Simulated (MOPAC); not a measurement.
# CH5ClO2Si (SMILES OC[SiH](O)Cl): levels of theory compared

We compute a comparison of 5 runs (MNDO, PM3, PM6, PM6-D3H4, PM7) of CH5ClO2Si. 

The calculation is run with MOPAC 23.2.5.

5 further runs of the same task are left out: 2 that didn't finish, 3 set aside as unsound or not needed.

## 1. The structure to begin with

The species is CH5ClO2Si (10 atoms), meant as a singlet with charge 0. As SMILES, `OC[SiH](O)Cl`. Geometry: relaxed at GFN2-xTB. This is one conformer, not always the lowest.

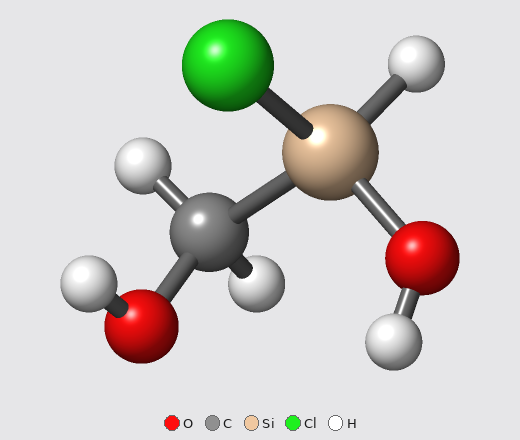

Viewed from a chosen angle; oxygen red, carbon grey, silicon light orange, chlorine green, hydrogen white.

## 2. Energy and forces at MNDO (run 1)

Contents of ch5clo2si.mop:

```
MNDO 1SCF BONDS DISP GRADIENTS AUX(PRECISION=6) THREADS=1
CH5ClO2Si

O 0.591140 1 0.715380 1 -1.455130 1
C 0.700360 1 0.809660 1 -0.035750 1
Si -0.491170 1 -0.456520 1 0.768930 1
O -0.182800 1 -1.941400 1 0.209490 1
Cl -2.359000 1 0.106040 1 0.218570 1
H -0.279330 1 1.039480 1 -1.711450 1
H 1.739350 1 0.566330 1 0.187880 1
H 0.534600 1 1.841120 1 0.289730 1
H -0.383430 1 -0.581580 1 2.208070 1
H 0.130280 1 -2.098500 1 -0.680330 1
```

Command:

```bash
$ mopac ch5clo2si.mop
```

ch5clo2si.out:

```text
MOPAC v23.2.5
MNDO CALCULATION RESULTS
[...]
           Empirical Formula: C H5 O2 Si Cl  =    10 atoms
      MOLECULAR POINT GROUP   :   C1
[...]
     SCF FIELD WAS ACHIEVED
[...]
                              SUM =       -171.23612 KCAL/MOL = FINAL HEAT OF FORMATION
          TOTAL ENERGY            =      -1288.98167 EV
          ELECTRONIC ENERGY       =      -3624.08289 EV
          CORE-CORE REPULSION     =       2335.10122 EV
          COSMO AREA              =        128.01 SQUARE ANGSTROMS
          COSMO VOLUME            =        120.67 CUBIC ANGSTROMS
          GRADIENT NORM           =        135.41133          =       42.82082 PER ATOM
          IONIZATION POTENTIAL    =         10.766539 EV
          HOMO LUMO ENERGIES (EV) =        -10.767  0.236
          NO. OF FILLED LEVELS    =         16
          MOLECULAR WEIGHT        =        112.5878         POINT GROUP:  C1
[...]
                             CARTESIAN COORDINATES
   1    O        0.591140000     0.715380000    -1.455130000
   2    C        0.700360000     0.809660000    -0.035750000
   3   Si       -0.491170000    -0.456520000     0.768930000
   4    O       -0.182800000    -1.941400000     0.209490000
   5   Cl       -2.359000000     0.106040000     0.218570000
   6    H       -0.279330000     1.039480000    -1.711450000
   7    H        1.739350000     0.566330000     0.187880000
   8    H        0.534600000     1.841120000     0.289730000
   9    H       -0.383430000    -0.581580000     2.208070000
  10    H        0.130280000    -2.098500000    -0.680330000
           Empirical Formula: C H5 O2 Si Cl  =    10 atoms
[...]
              NET ATOMIC CHARGES AND DIPOLE CONTRIBUTIONS
  ATOM NO.   TYPE          CHARGE      No. of ELECS.   s-Pop       p-Pop
    1          O          -0.324846        6.3248     1.83540     4.48944
    2          C          -0.195854        4.1959     1.27923     2.91663
    3         Si           1.449208        2.5508     0.99978     1.55102
    4          O          -0.618206        6.6182     1.79060     4.82760
    5         Cl          -0.495372        7.4954     1.98335     5.51202
    6          H           0.176989        0.8230     0.82301
    7          H           0.033624        0.9664     0.96638
    8          H           0.009762        0.9902     0.99024
    9          H          -0.260945        1.2609     1.26094
   10          H           0.225639        0.7744     0.77436
 DIPOLE           X         Y         Z       TOTAL
 POINT-CHG.     1.846    -0.027     1.598     2.442
 HYBRID        -0.141     0.472    -0.772     0.916
 SUM            1.705     0.445     0.826     1.946
[...]
 * JOB ENDED NORMALLY *
[...]
```

Run time: 0.04 s. Hardware: 1 thread of Arm Neoverse N1, shared host.

## 3. Energy and forces at PM3 (run 2)

Contents of job.mop:

```
DISP BONDS GRADIENTS 1SCF PM3 AUX(PRECISION=6) T=10M THREADS=1
CH5ClO2Si gradient

O      0.591140 +1     0.715380 +1    -1.455130 +1
C      0.700360 +1     0.809660 +1    -0.035750 +1
Si    -0.491170 +1    -0.456520 +1     0.768930 +1
O     -0.182800 +1    -1.941400 +1     0.209490 +1
Cl    -2.359000 +1     0.106040 +1     0.218570 +1
H     -0.279330 +1     1.039480 +1    -1.711450 +1
H      1.739350 +1     0.566330 +1     0.187880 +1
H      0.534600 +1     1.841120 +1     0.289730 +1
H     -0.383430 +1    -0.581580 +1     2.208070 +1
H      0.130280 +1    -2.098500 +1    -0.680330 +1
```

Command:

```bash
$ mopac job.mop
```

job.out:

```text
MOPAC v23.2.5
PM3 CALCULATION RESULTS
[...]
           Empirical Formula: C H5 O2 Si Cl  =    10 atoms
      MOLECULAR POINT GROUP   :   C1
[...]
     SCF FIELD WAS ACHIEVED
[...]
                              SUM =       -161.32615 KCAL/MOL = FINAL HEAT OF FORMATION
          TOTAL ENERGY            =      -1175.08994 EV
          ELECTRONIC ENERGY       =      -3411.69681 EV
          CORE-CORE REPULSION     =       2236.60687 EV
          COSMO AREA              =        128.01 SQUARE ANGSTROMS
          COSMO VOLUME            =        120.67 CUBIC ANGSTROMS
          GRADIENT NORM           =         90.80681          =       28.71563 PER ATOM
          IONIZATION POTENTIAL    =          9.702219 EV
          HOMO LUMO ENERGIES (EV) =         -9.702 -0.044
          NO. OF FILLED LEVELS    =         16
          MOLECULAR WEIGHT        =        112.5878         POINT GROUP:  C1
[...]
                             CARTESIAN COORDINATES
   1    O        0.591140000     0.715380000    -1.455130000
   2    C        0.700360000     0.809660000    -0.035750000
   3   Si       -0.491170000    -0.456520000     0.768930000
   4    O       -0.182800000    -1.941400000     0.209490000
   5   Cl       -2.359000000     0.106040000     0.218570000
   6    H       -0.279330000     1.039480000    -1.711450000
   7    H        1.739350000     0.566330000     0.187880000
   8    H        0.534600000     1.841120000     0.289730000
   9    H       -0.383430000    -0.581580000     2.208070000
  10    H        0.130280000    -2.098500000    -0.680330000
           Empirical Formula: C H5 O2 Si Cl  =    10 atoms
[...]
              NET ATOMIC CHARGES AND DIPOLE CONTRIBUTIONS
  ATOM NO.   TYPE          CHARGE      No. of ELECS.   s-Pop       p-Pop
    1          O          -0.308978        6.3090     1.81618     4.49279
    2          C          -0.132548        4.1325     1.19103     2.94152
    3         Si           0.903442        3.0966     0.95050     2.14606
    4          O          -0.503333        6.5033     1.73826     4.76507
    5         Cl          -0.355341        7.3553     1.96808     5.38726
    6          H           0.191082        0.8089     0.80892
    7          H           0.066368        0.9336     0.93363
    8          H           0.039919        0.9601     0.96008
    9          H          -0.118673        1.1187     1.11867
   10          H           0.218062        0.7819     0.78194
 DIPOLE           X         Y         Z       TOTAL
 POINT-CHG.     1.769     0.576     1.213     2.221
 HYBRID        -0.032     0.047    -0.678     0.681
 SUM            1.738     0.622     0.535     1.922
[...]
 * JOB ENDED NORMALLY *
[...]
```

Run time: 0.04 s. Hardware: 1 thread of Arm Neoverse N1, shared host.

Runs 3 to 4 aren't shown in full; the table further down has their settings and results.

## 4. Energy and forces at PM7 (run 5)

Contents of job.mop:

```
PM7 1SCF DISP GRADIENTS BONDS AUX(PRECISION=9) THREADS=1
CH5ClO2Si, PM7

O 0.591140 1 0.715380 1 -1.455130 1
C 0.700360 1 0.809660 1 -0.035750 1
Si -0.491170 1 -0.456520 1 0.768930 1
O -0.182800 1 -1.941400 1 0.209490 1
Cl -2.359000 1 0.106040 1 0.218570 1
H -0.279330 1 1.039480 1 -1.711450 1
H 1.739350 1 0.566330 1 0.187880 1
H 0.534600 1 1.841120 1 0.289730 1
H -0.383430 1 -0.581580 1 2.208070 1
H 0.130280 1 -2.098500 1 -0.680330 1
```

Command:

```bash
$ mopac job.mop
```

job.out:

```text
MOPAC v23.2.5
PM7 CALCULATION RESULTS
[...]
           Empirical Formula: C H5 O2 Si Cl  =    10 atoms
      MOLECULAR POINT GROUP   :   C1
[...]
     SCF FIELD WAS ACHIEVED
[...]
                              SUM =       -158.93540 KCAL/MOL = FINAL HEAT OF FORMATION
          TOTAL ENERGY            =      -1151.83412 EV
          ELECTRONIC ENERGY       =      -3465.50440 EV
          CORE-CORE REPULSION     =       2313.67028 EV
          COSMO AREA              =        128.01 SQUARE ANGSTROMS
          COSMO VOLUME            =        120.67 CUBIC ANGSTROMS
          GRADIENT NORM           =         58.04988          =       18.35698 PER ATOM
          IONIZATION POTENTIAL    =         10.609311 EV
          HOMO LUMO ENERGIES (EV) =        -10.609 -0.485
          NO. OF FILLED LEVELS    =         16
          MOLECULAR WEIGHT        =        112.5878         POINT GROUP:  C1
[...]
                             CARTESIAN COORDINATES
   1    O        0.591140000     0.715380000    -1.455130000
   2    C        0.700360000     0.809660000    -0.035750000
   3   Si       -0.491170000    -0.456520000     0.768930000
   4    O       -0.182800000    -1.941400000     0.209490000
   5   Cl       -2.359000000     0.106040000     0.218570000
   6    H       -0.279330000     1.039480000    -1.711450000
   7    H        1.739350000     0.566330000     0.187880000
   8    H        0.534600000     1.841120000     0.289730000
   9    H       -0.383430000    -0.581580000     2.208070000
  10    H        0.130280000    -2.098500000    -0.680330000
           Empirical Formula: C H5 O2 Si Cl  =    10 atoms
[...]
              NET ATOMIC CHARGES AND DIPOLE CONTRIBUTIONS
  ATOM NO.   TYPE          CHARGE      No. of ELECS.   s-Pop       p-Pop       d-Pop
    1          O          -0.491242        6.4912     1.85125     4.64000
    2          C          -0.147528        4.1475     1.08040     3.06712
    3         Si           0.380091        3.6199     0.84527     2.50538     0.26926
    4          O          -0.638148        6.6381     1.71756     4.92058
    5         Cl          -0.213566        7.2136     1.98008     5.22969     0.00379
    6          H           0.311614        0.6884     0.68839
    7          H           0.163918        0.8361     0.83608
    8          H           0.141282        0.8587     0.85872
    9          H           0.109860        0.8901     0.89014
   10          H           0.383718        0.6163     0.61628
 DIPOLE           X         Y         Z       TOTAL
 POINT-CHG.     1.544     1.823     1.690     2.927
 HYBRID        -0.226    -0.428    -1.349     1.433
 SUM            1.318     1.396     0.341     1.950
[...]
 * JOB ENDED NORMALLY *
[...]
```

Run time: 0.04 s. Hardware: 1 thread of Arm Neoverse N1, shared host.

## 5. All runs side by side

```tsv
run	level	heat of formation (kcal/mol)	dipole moment (D)	HOMO energy (eV)	LUMO energy (eV)	wall time
1	MNDO	-171.24	1.95	-10.77	0.24	0.04 s
2	PM3	-161.33	1.92	-9.70	-0.04	0.04 s
3	PM6	-156.74	0.69	-9.69	-0.12	0.04 s
4	PM6-D3H4	-155.59	0.69	-9.69	-0.12	0.06 s
5	PM7	-158.94	1.95	-10.61	-0.48	0.04 s
```

## 6. Results

| quantity | value |
| --- | --- |
| run 5: total energy | -42.32912 Eh |
| run 5: dipole moment | 1.95 D |
| run 5: HOMO energy | -10.61 eV |
| run 5: LUMO energy | -0.48 eV |
| run 5: HOMO–LUMO gap | 10.12 eV |
| run 5: dispersion energy | -2.06 kJ/mol |
| run 5: heat of formation at this unrelaxed shape | -158.9 kcal/mol |
| run 5: largest force on an atom | 1.255 eV/Å |

The dipole moment (its size) runs from 0.69 D (PM6) to 1.95 D (PM7). The HOMO–LUMO gap runs from 9.56 eV (PM6) to 11.00 eV (MNDO). Force-field and semi-empirical energies have zeros of their own, so their totals don't compare. All runs together took 0.22 s, the longest 0.06 s.
